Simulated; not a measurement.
# Simulated STM of Fe(100)-(3x1)-Bi, hollow site, part 3 of 3

What would an STM show on Fe(100)-(3x1)-Bi, hollow site at several biases?

Plane-wave DFT, PBE, built-in PAW (the session's first sound run).

So far, work function, upper face (eV): step 2 (relaxation) 3.91.

## 3. Images and spectra (continued)

Level of this step: plane-wave DFT, PBE, built-in PAW; Tersoff-Hamann images.

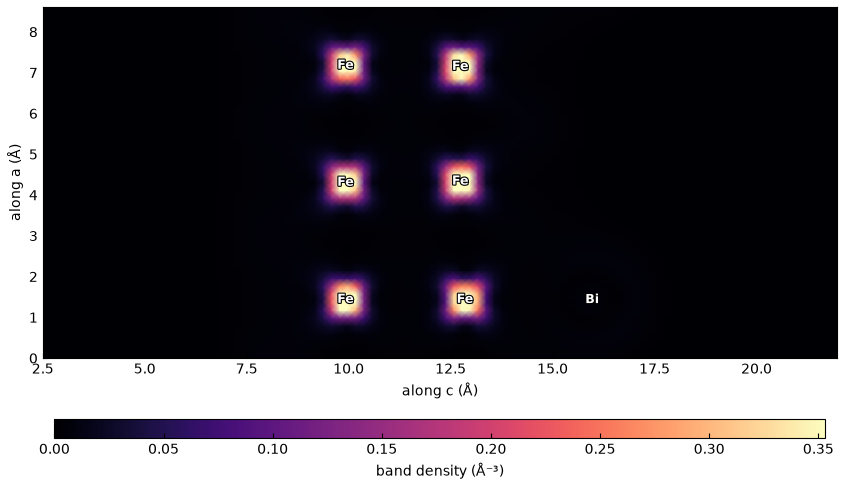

Band density in the ca plane at fractional y = 0.500, with atoms of Fe and Bi within 0.2 Å of it. The far vacuum is left out of the map.

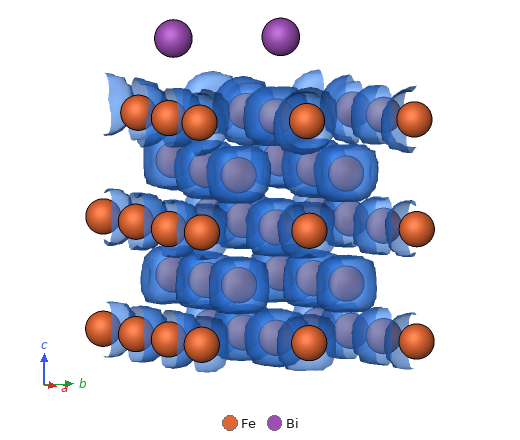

Surface of band density = 0.025 Å⁻³, which holds about 70 % of the integral of its size. 1×2×1 cells are drawn.

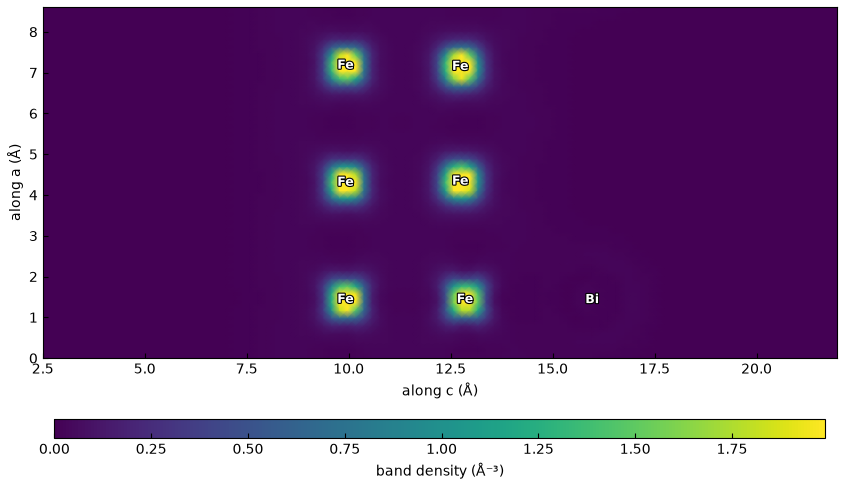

Band density in the ca plane at fractional y = 0.500, with atoms of Fe and Bi within 0.2 Å of it. The far vacuum is left out of the map.

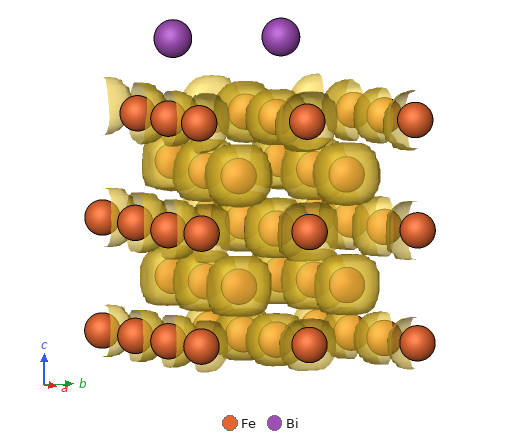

Surface of band density = 0.12 Å⁻³, which holds about 70 % of the integral of its size. 1×2×1 cells are drawn.

By hand: a state at energy E under a flat barrier decays with κ = 0.512 √(barrier in eV) Å⁻¹. For the window at +0.3 V the mean barrier is 3.90 − (+0.15) = 3.75 eV, so κ = 0.99 Å⁻¹ for states at the zone centre; the fit gives 1.08 Å⁻¹. It is larger, as for states with momentum along the surface, which decay faster.

Over the biases and setpoints the corrugation runs from 1.2 to 1.9 Å.

## 4. A changed input

A run with a changed input: it repeats the earlier run that gave the images with kpoints.mp_grid.grid from [8, 20, 1] to [2, 5, 1]; its output block differs too.

File input.yaml:

```yaml
crystal:
  lattice:
    - [8.61, 0.0, 0.0]
    - [0.0, 2.87, 0.0]
    - [0.0, 0.0, 24.7487682793]
  atoms:
    - { symbol: Fe, position: [1.7e-09, 0.0, 0.3434514358], spin: 2.5 }
    - { symbol: Fe, position: [0.3333333317, 0.0, 0.3434514358], spin: 2.5 }
    - { symbol: Fe, position: [0.6666666667, 0.0, 0.3434514358], spin: 2.5 }
    - { symbol: Fe, position: [0.1666666667, 0.5, 0.4014341194], spin: 2.5 }
    - { symbol: Fe, position: [0.5000000017, 0.5, 0.4014341194], spin: 2.5 }
    - { symbol: Fe, position: [0.8333333317, 0.5, 0.4014341194], spin: 2.5 }
    - { symbol: Fe, position: [0.0016780071, 0.0, 0.459590453], spin: 2.5 }
    - { symbol: Fe, position: [0.3316553263, 0.0, 0.459590453], spin: 2.5 }
    - { symbol: Fe, position: [0.6666666667, 0.0, 0.4576123937], spin: 2.5 }
    - { symbol: Fe, position: [0.1666666667, 0.5, 0.5197852459], spin: 2.5 }
    - { symbol: Fe, position: [0.5034099885, 0.5, 0.5150872488], spin: 2.5 }
    - { symbol: Fe, position: [0.8299233448, 0.5, 0.5150872488], spin: 2.5 }
    - { symbol: Fe, position: [-0.0226892594, 0.0, 0.5726266277], spin: 2.5 }
    - { symbol: Fe, position: [0.3560225928, 0.0, 0.5726266277], spin: 2.5 }
    - { symbol: Fe, position: [0.6666666667, 0.0, 0.5722686042], spin: 2.5 }
    - { symbol: Bi, position: [0.1666666667, 0.5, 0.6453843503] }
magnetization:
  spin_polarized: true
kpoints:
  mp_grid: { grid: [2, 5, 1] }
hamiltonian:
  xc: pbe
scf:
  occupations: { method: fermi_dirac, width: 0.05 }
  convergence: { dr2_threshold: 1.0e-09 }
  n_extra_bands: 31
efield:
  axis: 3
  dipole_correction: true
  ramp_position: 0.97
  ramp_width: 0.06
output:
  band_densities: [{ e_range: [-1.0, 0] }, { e_range: [0, 1.0] }]
  write_potential: true
  write_density: true
  volumetric_format: npy
```

On the command line:

```console
$ dft run input.yaml --threads 4 --pin off --max-ram 12288MiB --backend cpu --events-out ev --progress --plain --runs-dir out
```

Numbers of over 12 decimals in the logs are rounded to 6 here.

Output:

```text
[...]
Crystal: 16 atoms, lattice volume = 611.559 Å³
Basis set: ecut = 420 eV, 11967 PW (Γ)
Bands: 159, of which v1, the nominal top of the filled ones, is band 128 counted from 1 (127 counted from 0)
Symmetry: 4 space group operations
k-points: 6 of 10
[...]
Starting moments: Σ|m| = 37.5 μB on 15 of 16 sites
[...]
SCF iter   1: F=—  HF=-79593.993465 eV  |F-HF|=—  |Δ(HF+E_count)|=         —  Δρ=5.01e-2 (↑2.87e-2 ↓5.01e-2)  dr2=5.26e1  dr2_m=7.51e0  M=39.104 μB ∫|m|=39.617 μB  β_m=1.00  ethr=3.10e-3  p=-0.000 e·Å  D=-1.01e-6 V/Å  ΔV_dip=0.00 eV  dr2_dipole=5.99e-1  V_vac-E_F(+/−)=7.11/7.11 eV  ⟨swp⟩=8.2  Hψ=9469  notcnv=0  defer=3
[...]
SCF iter  18: F=-79597.034699 eV  HF=-79597.034699 eV  |F-HF|=4.07e-10  |Δ(HF+E_count)|=  7.28e-11  Δρ=2.06e-7 (↑2.06e-7 ↓1.85e-7)  dr2=7.31e-10  dr2_m=1.32e-11  M=39.039 μB ∫|m|=40.980 μB  ethr=1.00e-12  p=-0.012 e·Å  D=-3.54e-3 V/Å  ΔV_dip=0.09 eV  dr2_dipole=3.01e-12  V_vac-E_F(+/−)=3.93/3.84 eV  ⟨swp⟩=9.8  Hψ=7377  notcnv=0
SCF 1 converged in 18 iterations: F = -79597.034699 eV  dr2 = 7.31e-10
[...]
SCF converged after 18 iterations
Magnetization: 39.0392 μB (147.0196 up, 107.9804 down)
Absolute magnetization: 40.9850 μB (∫|ρ↑−ρ↓|, with the PAW one-centre terms)
[...]
Per-site moments (μB) at R_I (Å): [(2.984309, 1.025266), (2.984309, 1.025266), (2.990342, 1.025266), (2.401169, 1.022865), (2.388095, 1.014742), (2.388095, 1.014742), (2.547294, 1.021513), (2.547294, 1.021513), (2.445740, 1.014742), (2.625507, 1.035082), (2.244404, 0.984611), (2.244404, 0.984611), (2.564971, 0.984611), (2.564971, 0.984611), (2.941067, 1.013588), (-0.056288, 1.163782)]
Free energy (F): -79597.034699 eV
[...]
Internal energy: -79596.894319 eV  (E = F + TS)
E sigma→0 (E₀):  -79596.964509 eV
Entropy (-TS):   -0.140380 eV (-8.774 meV/atom)
Fermi energy:    3.278166 eV
Dipole field:    D = -0.003534 V/Å  (p = -0.011944 e·Å, saw-weighted, corrected)
Work function:   Φ+ = 3.9269 eV   Φ− = 3.8395 eV
[...]
--- Band table (eV; the first three rows and the last of 12) ---
  k-point 0 ↑: bands = [... 124 lower, 1.8188, 1.8235, 1.8818, 1.9003, 1.9119, 1.9380, 1.9883, 2.0077, ... 27 higher]
  k-point 1 ↑: bands = [... 124 lower, 1.8479, 1.8564, 1.9036, 1.9419, 1.9968, 2.0416, 2.0884, 2.1646, ... 27 higher]
  k-point 2 ↑: bands = [... 124 lower, 2.0073, 2.0270, 2.0661, 2.0857, 2.1666, 2.1722, 2.2032, 2.2338, ... 27 higher]
  k-point 5 ↓: bands = [... 124 lower, 4.6680, 4.7410, 4.7758, 4.7810, 4.8215, 4.9059, 4.9139, 4.9405, ... 27 higher]
--- Band densities, each state counted as filled ---
  window                                       electrons  max residual (eV)  cut levels
  e_range: [-1, 0]                 12.700000 + 13.100000             6.6e-6           0
  e_range: [0, 1]                   2.800000 + 11.500000             6.7e-6           0
```

Elapsed: 2.9 min, on 4 threads of Arm Neoverse V1, shared host; peak memory 2.8 GiB.

```tsv
quantity	this run	earlier run	difference
work function, upper face (eV)	3.927	3.900	0.027
work function, lower face (eV)	3.839	3.816	0.023
dipole along the normal (e·Å)	-0.01194	-0.01152	-4.2e-4
total moment (μB)	39.04	39.08	-0.041
decay constant at -1 V (Å⁻¹)	1.149	1.141	0.0073
corrugation at -1 V, setpoint from 3 Å (Å)	1.874	1.838	0.036
corrugation at -1 V, setpoint from 3 Å, polarised tip (Å)	1.877	1.850	0.027
decay constant at +1 V (Å⁻¹)	1.035	1.038	-0.0027
corrugation at +1 V, setpoint from 3 Å (Å)	1.458	1.537	-0.079
```

What moves beyond 0.01 in its unit (for the dipole 0.5 % and 5e-5 e·Å, for corrugations under 0.1 Å a tenth of their size): corrugation at +1 V, setpoint from 3 Å (-0.0786 Å), dipole along the normal (-0.000423 e·Å), corrugation at -1 V, setpoint from 3 Å (+0.0362 Å), corrugation at -1 V, setpoint from 3 Å, polarised tip (+0.0269 Å) and work function, upper face (+0.0265 eV), among others.

The change shows in the results, which are not taken further.

## 5. The same run with other settings

This step: plane-wave DFT, PBE, built-in PAW; Tersoff-Hamann images, but for the change named below.

Another changed input: it repeats the earlier run that gave the images with scf.mixing.algorithm to msr1, scf.mixing.beta to 0.3, scf.occupations.width from 0.05 to 0.1 and hamiltonian.dispersion to d3bjatm; its output block differs too.

Changes to input.yaml since step 4:

```diff
@@ -25,9 +25,11 @@
 kpoints:
-  mp_grid: { grid: [2, 5, 1] }
+  mp_grid: { grid: [8, 20, 1] }
 hamiltonian:
   xc: pbe
+  dispersion: d3bjatm
 scf:
-  occupations: { method: fermi_dirac, width: 0.05 }
+  occupations: { method: fermi_dirac, width: 0.1 }
   convergence: { dr2_threshold: 1.0e-09 }
   n_extra_bands: 31
+  mixing: { algorithm: msr1, beta: 0.3 }
 efield:
```

Output:

```text
[...]
Crystal: 16 atoms, lattice volume = 611.559 Å³
Basis set: ecut = 420 eV, 11967 PW (Γ)
Bands: 159, of which v1, the nominal top of the filled ones, is band 128 counted from 1 (127 counted from 0)
Symmetry: 4 space group operations
k-points: 55 of 160
[...]
Starting moments: Σ|m| = 37.5 μB on 15 of 16 sites
[...]
SCF iter   1: F=—  HF=-79598.190311 eV  |F-HF|=—  |Δ(HF+E_count)|=         —  Δρ=4.88e-2 (↑2.81e-2 ↓4.88e-2)  dr2=5.35e1  dr2_m=7.05e0  M=38.723 μB ∫|m|=39.316 μB  β_m=0.30  ethr=3.10e-3  p=-0.000 e·Å  D=-1.01e-6 V/Å  ΔV_dip=0.00 eV  dr2_dipole=7.39e-1  V_vac-E_F(+/−)=7.10/7.10 eV  ⟨swp⟩=8.0  Hψ=85820  notcnv=0  defer=9
[...]
SCF iter  18: F=-79601.267271 eV  HF=-79601.267271 eV  |F-HF|=1.18e-9  |Δ(HF+E_count)|=  4.22e-10  Δρ=1.29e-7 (↑7.84e-8 ↓1.29e-7)  dr2=9.24e-10  dr2_m=1.93e-11  M=38.805 μB ∫|m|=40.722 μB  ethr=1.00e-12  p=-0.010 e·Å  D=-2.84e-3 V/Å  ΔV_dip=0.07 eV  dr2_dipole=2.08e-10  V_vac-E_F(+/−)=3.91/3.84 eV  ⟨swp⟩=7.6  Hψ=60245  notcnv=0
WARN: dispersion: an atom stands within reach of a switch of its C6 between two reference coordination numbers of its element: through that C6 alone, e_disp changes by 0.025 eV or more while the distances to its neighbours run over a stretch of 0.05 Å that contains this geometry (sites counted from 0 in the run's list of atoms or, in a supercell that it derives, in that cell's: here a list of 16) — site 0 (Fe): coordination number 5.373 (about 4.88 to 5.86 with every neighbour 0.05 Å farther or nearer), switch near 5.393 between the references 1.648 (weight 0.76) and 9.138 (weight 0.24), e_disp changing by some 0.15 eV; [rest of the remark cut]
SCF 1 converged in 18 iterations: F = -79601.267271 eV  dr2 = 9.24e-10
[...]
SCF converged after 18 iterations
Magnetization: 38.8050 μB (146.9025 up, 108.0975 down)
Absolute magnetization: 40.7264 μB (∫|ρ↑−ρ↓|, with the PAW one-centre terms)
[...]
Per-site moments (μB) at R_I (Å): [(2.972889, 1.025266), (2.972889, 1.025266), (2.972149, 1.025266), (2.388530, 1.022865), (2.395478, 1.014742), (2.395478, 1.014742), (2.493919, 1.021513), (2.493919, 1.021513), (2.440264, 1.014742), (2.572627, 1.035082), (2.251772, 0.984611), (2.251772, 0.984611), (2.552238, 0.984611), (2.552238, 0.984611), (2.929467, 1.013588), (-0.059292, 1.163782)]
Free energy (F): -79601.267271 eV
[...]
Internal energy: -79600.724751 eV  (E = F + TS)
E sigma→0 (E₀):  -79600.996011 eV
Entropy (-TS):   -0.542521 eV (-33.908 meV/atom)
Fermi energy:    3.287104 eV
Dipole field:    D = -0.002847 V/Å  (p = -0.009623 e·Å, saw-weighted, corrected)
Work function:   Φ+ = 3.9106 eV   Φ− = 3.8401 eV
[...]
--- Band table (eV; the first three rows and the last of 110) ---
  k-point 0 ↑: bands = [... 124 lower, 1.8160, 1.8174, 1.8714, 1.8926, 1.9110, 1.9351, 1.9868, 1.9984, ... 27 higher]
  k-point 1 ↑: bands = [... 124 lower, 1.8230, 1.8542, 1.8892, 1.8990, 1.9051, 1.9530, 1.9795, 2.0672, ... 27 higher]
  k-point 2 ↑: bands = [... 124 lower, 1.8336, 1.8522, 1.8673, 1.9320, 1.9333, 1.9384, 2.0044, 2.0580, ... 27 higher]
  k-point 54 ↓: bands = [... 124 lower, 4.7363, 4.7800, 4.8122, 4.8516, 4.9382, 4.9776, 5.0082, 5.0131, ... 27 higher]
--- Band densities, each state counted as filled ---
  window                                       electrons  max residual (eV)  cut levels
  e_range: [-1, 0]                 11.806250 + 11.806250             6.9e-6           0
  e_range: [0, 1]                   3.087500 + 12.281250             9.7e-6           0
```

The job ended after 28 min (4 threads; peak memory 9.9 GiB).

Numbers from this step:

```
energy at zero smearing        : -79600.9960 eV
total moment                   : 38.81 μB
work function, upper face      : 3.911 eV
work function, lower face      : 3.840 eV
dipole along the normal        : -0.009623 e·Å
decay constant at -1 V         : 1.143 Å⁻¹
decay constant at +1 V         : 1.039 Å⁻¹
step between the vacuum levels : 0.07047 eV
```

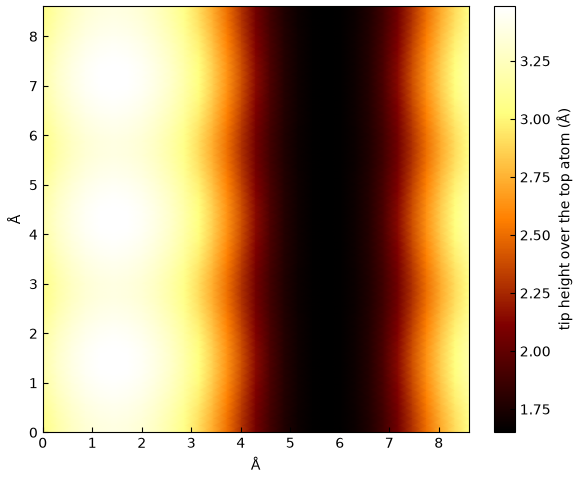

Tip height over the top atom over a1 and a2. Constant current at the density 1.069e-04 e/Å^3, sample bias -1 V. The cell is repeated, with its origin at the lower left corner.

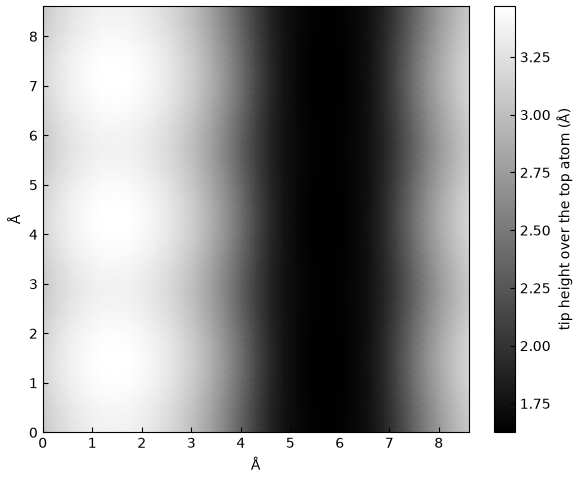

Tip height over the top atom over a1 and a2. Constant current at the density 1.076e-04 e/Å^3, sample bias -1 V, tip polarisation 0.4 along the up spin. The cell is repeated, with its origin at the lower left corner.

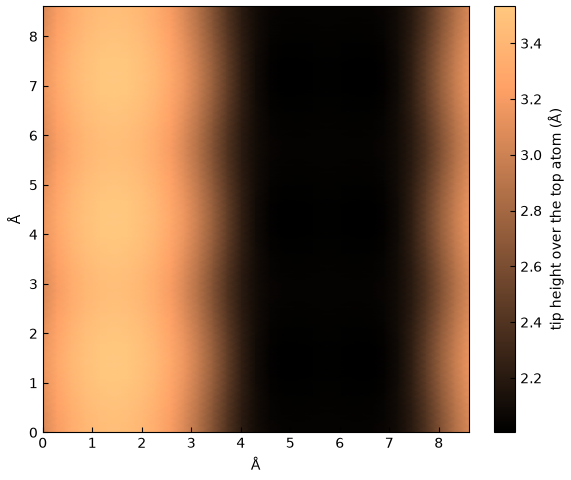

Tip height over the top atom over a1 and a2. Constant current at the density 1.826e-04 e/Å^3, sample bias +1 V. The cell is repeated, with its origin at the lower left corner.

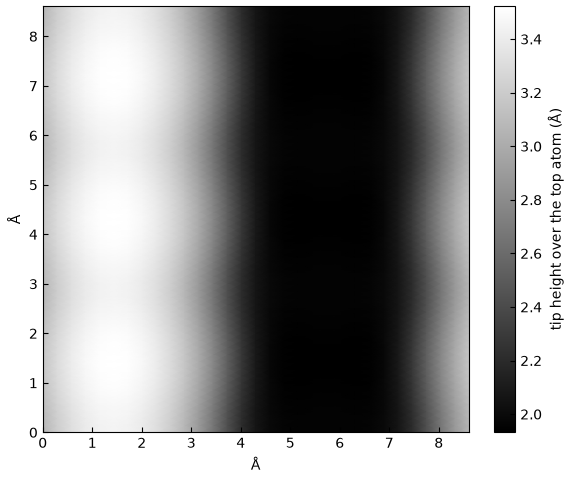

Tip height over the top atom over a1 and a2. Constant current at the density 1.868e-04 e/Å^3, sample bias +1 V, tip polarisation 0.4 along the up spin. The cell is repeated, with its origin at the lower left corner.

Site moment by atom:

```tsv
atom	site moment (μB)
Fe1	2.97
Fe2	2.97
Fe3	2.97
Fe4	2.39
Fe5	2.40
Fe6	2.40
Fe7	2.49
Fe8	2.49
Fe9	2.44
Fe10	2.57
Fe11	2.25
Fe12	2.25
Fe13	2.55
Fe14	2.55
Fe15	2.93
Bi16	-0.06
```

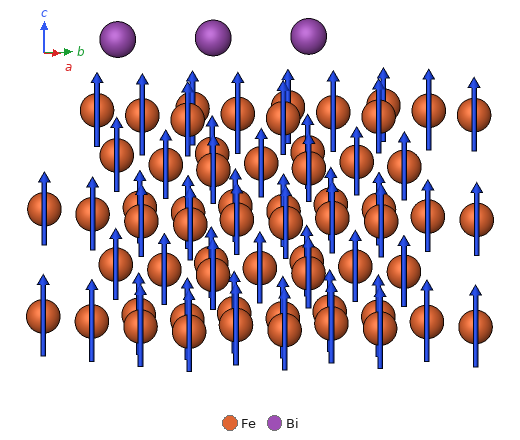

Site moment as arrows, the longest 2.97 μB. Up and down stand for the sign. Arrows give size and sign along the axis of quantisation, drawn up and down the page. 1×3×1 cells are drawn. Some periodic images of atoms are drawn too.

```tsv
quantity	this run	earlier run	difference
work function, upper face (eV)	3.911	3.900	0.010
work function, lower face (eV)	3.840	3.816	0.024
dipole along the normal (e·Å)	-0.009623	-0.01152	0.0019
total moment (μB)	38.81	39.08	-0.27
decay constant at -1 V (Å⁻¹)	1.143	1.141	0.0012
corrugation at -1 V, setpoint from 3 Å (Å)	1.844	1.838	0.0063
corrugation at -1 V, setpoint from 3 Å, polarised tip (Å)	1.853	1.850	0.0036
decay constant at +1 V (Å⁻¹)	1.039	1.038	0.0012
corrugation at +1 V, setpoint from 3 Å (Å)	1.534	1.537	-0.0030
```

What moves beyond 0.01 in its unit (for the dipole 0.5 % and 5e-5 e·Å, for corrugations under 0.1 Å a tenth of their size): dipole along the normal (+0.0019 e·Å), total moment (-0.275 μB), work function, lower face (+0.0241 eV) and work function, upper face (+0.0102 eV).

## 6. Outcome

* work function: 3.90 eV
* filled states, sample bias -0.3 V, setpoint the mean density at 3 Å: corrugation 1.8 Å, highest over Bi
* filled states, sample bias -0.3 V, setpoint the mean density at 5 Å: corrugation 1.3 Å, highest over Bi
* filled states, sample bias -1 V, setpoint the mean density at 3 Å: corrugation 1.8 Å, highest over Bi
* filled states, sample bias -1 V, setpoint the mean density at 5 Å: corrugation 1.4 Å, highest over Bi
* filled states, sample bias -2 V, setpoint the mean density at 3 Å: corrugation 1.9 Å, highest over Bi
* filled states, sample bias -2 V, setpoint the mean density at 5 Å: corrugation 1.4 Å, highest over Bi
* empty states, sample bias +0.3 V, setpoint the mean density at 3 Å: corrugation 1.6 Å, highest over Bi
* empty states, sample bias +0.3 V, setpoint the mean density at 5 Å: corrugation 1.5 Å, highest over Bi
* empty states, sample bias +1 V, setpoint the mean density at 3 Å: corrugation 1.5 Å, highest over Bi
* empty states, sample bias +1 V, setpoint the mean density at 5 Å: corrugation 1.3 Å, highest over Bi
* empty states, sample bias +2 V, setpoint the mean density at 3 Å: corrugation 1.6 Å, highest over Bi
* empty states, sample bias +2 V, setpoint the mean density at 5 Å: corrugation 1.2 Å, highest over Bi

In words: The bright spots lie over Bi in the filled states and over Bi in the empty states, with corrugations from 1.2 to 1.9 Å. Between 3 and 5 Å the density falls as exp(−2κz) with κ from 0.90 to 1.20 Å⁻¹, so the current drops by a factor of 6.0 to 11 per ångström. A spin-polarised tip changes the corrugation; over all biases run the largest change is from 1.6 to 1.7 Å. The Tersoff-Hamann model takes an s-wave tip and leaves out forces between tip and sample. The in-plane cell was held at the value typed in, not relaxed. The magnetic order is the one reached from the typed start; other orders were not compared. Spin-orbit coupling is left out, which matters for the bands of elements this heavy.

[Logs are printed without paths, hosts, clocks, repeated set-up lines and the standing remarks that a program may print on its own settings, such as how far it seeks lower states.]

[Hosts, paths, dates, database ids (printed as entryN), source tags and the programs' standing remarks are cut or masked in the printed files.]
